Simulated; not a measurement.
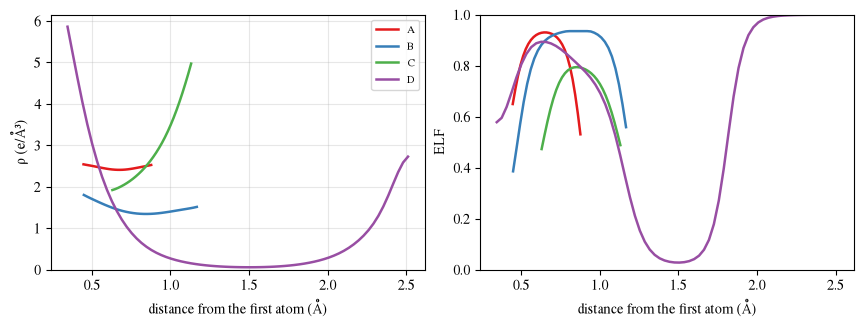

C2H4···C2H6OS (SMILES C=C.CS(C)=O). Total electron density and electron localisation function along straight lines between neighbouring atoms. The curves leave out the atomic cores.

Geometry: PBE0-D4/def2-TZVP.

Level of theory: RKS PBE0-D4/def2-TZVPPD.

```json
{"atom": "C", "x (Å)": "-0.6429", "y (Å)": "-0.0659", "z (Å)": "-2.8274"}
{"atom": "C", "x (Å)": "0.4290", "y (Å)": "0.6995", "z (Å)": "-2.6898"}
{"atom": "H", "x (Å)": "-1.4635", "y (Å)": "-0.0185", "z (Å)": "-2.1184"}
{"atom": "H", "x (Å)": "-0.7510", "y (Å)": "-0.7609", "z (Å)": "-3.6538"}
{"atom": "H", "x (Å)": "1.2455", "y (Å)": "0.6600", "z (Å)": "-3.4039"}
{"atom": "H", "x (Å)": "0.5224", "y (Å)": "1.3887", "z (Å)": "-1.8568"}
{"atom": "C", "x (Å)": "0.7461", "y (Å)": "-0.9483", "z (Å)": "0.7517"}
{"atom": "S", "x (Å)": "-0.6143", "y (Å)": "0.2012", "z (Å)": "0.9855"}
{"atom": "C", "x (Å)": "-0.5880", "y (Å)": "0.1926", "z (Å)": "2.7830"}
{"atom": "O", "x (Å)": "-0.1261", "y (Å)": "1.5377", "z (Å)": "0.5643"}
{"atom": "H", "x (Å)": "0.9068", "y (Å)": "-1.0228", "z (Å)": "-0.3238"}
{"atom": "H", "x (Å)": "1.6374", "y (Å)": "-0.5499", "z (Å)": "1.2398"}
{"atom": "H", "x (Å)": "0.4775", "y (Å)": "-1.9255", "z (Å)": "1.1570"}
{"atom": "H", "x (Å)": "0.3995", "y (Å)": "0.5051", "z (Å)": "3.1267"}
{"atom": "H", "x (Å)": "-0.8385", "y (Å)": "-0.8028", "z (Å)": "3.1536"}
{"atom": "H", "x (Å)": "-1.3398", "y (Å)": "0.9098", "z (Å)": "3.1121"}
```

Question: Which curve belongs to which contact (C–C, C–S, O–H and S–O)? The first atom named is at distance zero.

Answer: Curve A: C–C (1.32 Å): ρ at the midpoint is about 2.4 e/Å³; the ELF peaks at about 0.95 between the atoms: a multiple bond. Curve B: C–S (1.80 Å): the density is about 1.4 e/Å³ at the midpoint; the ELF peaks at about 0.95 between the atoms (a shared electron pair). Curve C: S–O (1.48 Å): ρ is about 2.1 e/Å³ halfway; the ELF peaks at about 0.80 between the atoms (a polar covalent bond). Curve D: O10···H6 (2.51 Å): the density falls to about 0.06 e/Å³ on the way; the ELF dips to about 0 between them (a non-bonded, intermolecular contact).

Run time: the PBE0-D4/def2-TZVPPD run behind this (16 atoms in its input) took 2.2 s of wall time on one NVIDIA H100 GPU, with 2 threads of AMD EPYC 7R13. Launch command: `dft run in.yaml --threads 2 --pin off --events-out ev --progress --plain --max-ram 20480MiB --backend cuda --devices 0, --max-vram 18GiB`. The host and GPU were shared with other jobs. The program was a development build.
